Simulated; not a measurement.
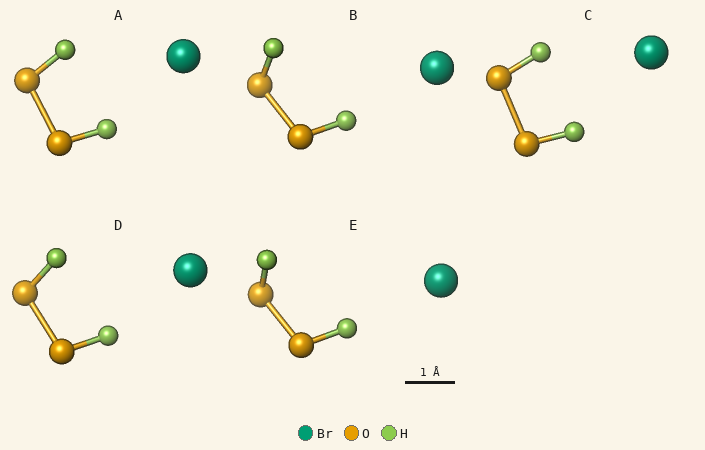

5 geometries from one relaxation of H2O2Br (charge −1), in shuffled order. Style: ball-and-stick. Shown face on.

The run prepares the start of a later molecular dynamics calculation, from a guessed geometry.

Method: RKS PBE/def2-SVP. Set-up: no spin polarisation; force threshold 0.02 eV/Å; at most 40 steps.

Question: Order the frames from highest to lowest energy.

Answer: E, B, D, A, C. They are steps 0, 1, 3, 4, 7, at +0.299 eV, +0.250 eV, +0.149 eV, +0.053 eV relative to the last. The atom that moves furthest after the best rigid fit is an H atom (0.86 Å). Largest moves by element: H 0.86 Å, Br 0.64 Å, O 0.35 Å. Among the contacts that change: Br–H 3.618 → 2.272 Å, Br–H 2.167 → 2.272 Å, O–O 1.415 → 1.467 Å, H–O 0.968 → 1.006 Å. Bond angles that change, for instance: O–O–H 104.7° → 98.8°, O–O–H 103.6° → 98.8°. Among other motions, groups turn about O–O by about 70°. Over 7 geometry steps the energy falls by 0.299 eV. The largest force component goes from 0.99 to 0.0089 eV/Å.

Limits of the set-up: the basis has no diffuse functions, which an anion needs.

Run time: the PBE/def2-SVP relaxation behind this (5 atoms in its input) needed 9.2 s of wall time on one thread of Intel Xeon at 2.7 GHz, with a peak memory of 0.11 GiB. The command was `dft run input.yaml --threads 1 --pin off --max-ram 2048MiB --backend cpu --events-out ev --progress --plain --runs-dir out`. The host was shared with other jobs. The program was a development build.
